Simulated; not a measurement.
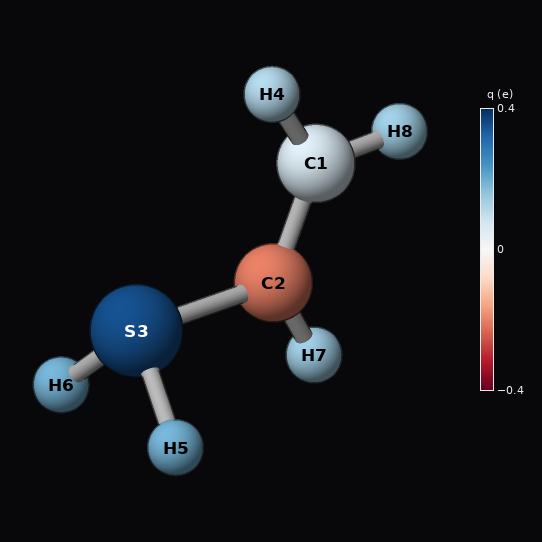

Atoms are coloured by their Mulliken charges. The species has charge +1 and is a spin singlet. The geometry was computed by an optimisation with PBE-D4/def2-SVP. No frequency run is at hand to confirm it as a minimum. Properties computed with RKS PBE-D4/def2-SVP.

Give the Mulliken charges atom by atom.

| atom | value (e) |
| --- | --- |
| C1 | 0.06 |
| C2 | −0.20 |
| S3 | 0.35 |
| H4 | 0.12 |
| H5 | 0.19 |
| H6 | 0.19 |
| H7 | 0.15 |
| H8 | 0.14 |

Mulliken values depend strongly on the basis set and can even reverse the polarity of a bond.

Time and hardware: the run behind this (8 atoms in its input) needed 14 s on 2 threads of Arm Neoverse V2. The host was shared, so the time is rough. The program was a development build.
